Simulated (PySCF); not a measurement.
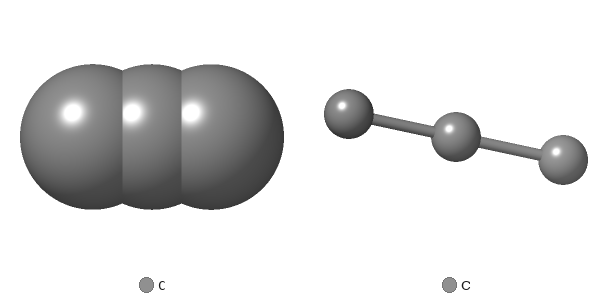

Both panels show the same species.

The computed structure is the end point of a PBE0-D3(BJ)/def2-SVP optimisation. No frequency run is at hand to confirm it as a minimum.

Which formula does it have?

C3, 3 atoms: 3 carbon.

Which point group does it belong to?

D∞h.

Cost: the PBE0-D3(BJ)/def2-SVP geometry optimisation behind this (3 atoms in its input) took 4.6 s on one thread of Intel Xeon Platinum 8375C, with a peak memory of 0.25 GiB. The host was shared, so the time is rough.
